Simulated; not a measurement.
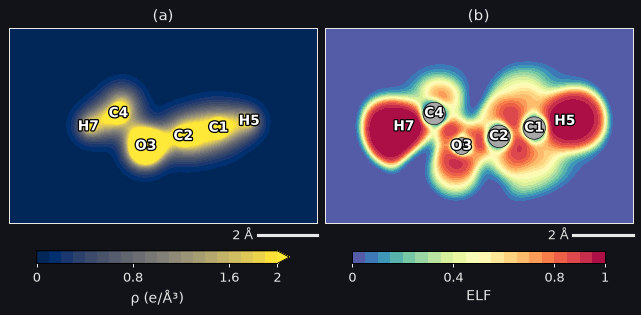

Figure 1: C3H4O. (a) electron density; (b) electron localisation function on the plane of atoms C2, O3 and C4. Grey discs cover the atomic cores in the ELF map.

Theory: RKS r2SCAN/def2-SVP.

Input file:

```
crystal:
  periodic: [false, false, false]
  atoms:
    - { symbol: C, position_ang: [0.3177, 1.5482, -1.2725] }
    - { symbol: C, position_ang: [0.482, 0.5281, -0.7701] }
    - { symbol: O, position_ang: [0.706, -0.6475, -0.2212] }
    - { symbol: C, position_ang: [-0.1514, -0.9327, 0.7902] }
    - { symbol: H, position_ang: [0.0849, 2.5272, -1.7631] }
    - { symbol: H, position_ang: [-0.1999, -0.1796, 1.5929] }
    - { symbol: H, position_ang: [0.0457, -1.9152, 1.2317] }
    - { symbol: H, position_ang: [-1.1928, -0.9858, 0.3563] }
basis:
  gaussian: { orbitals: def2-SVP }
hamiltonian:
  xc: r2scan
relax:
  f_tol: 0.015
  max_steps: 40
output:
  orbitals: {}
```

Command:

```sh
dft run input.yaml --threads 1 --pin off --max-ram 2048MiB --backend cpu --events-out ev --progress --plain --runs-dir out
```

The fields are those of the relaxed geometry.

What does the map show?

- The section cuts through C, O and H sites.
- C–C (1.22 Å): ρ at the midpoint is about 2.5 e/Å³; the ELF peaks at about 0.75 between the atoms; a multiple bond.
- C–O (1.30 Å): ρ at the midpoint is about 2.6 e/Å³; the ELF peaks at about 0.90 between the atoms, as expected for a polar covalent bond.
- C–H (1.07 Å): ρ at the midpoint is about 2 e/Å³; the ELF climbs to about 1 towards the hydrogen, as it does in any bond to H (a covalent bond by its length).
- C–O (1.44 Å): ρ is about 1.9 e/Å³ halfway, with its minimum of 1.6 e/Å³ about 0.5 Å from C; the ELF peaks at about 0.90 between the atoms (a shared but strongly polarised pair).
- The ELF also peaks beside O3, away from the bonds: lone-pair regions.

Cost: the r2SCAN/def2-SVP relaxation behind this (8 atoms in its input) needed 21 s on one thread of Arm Neoverse V1, with a peak memory of 0.14 GiB. The host was shared, so the time is rough. The program was a development build.
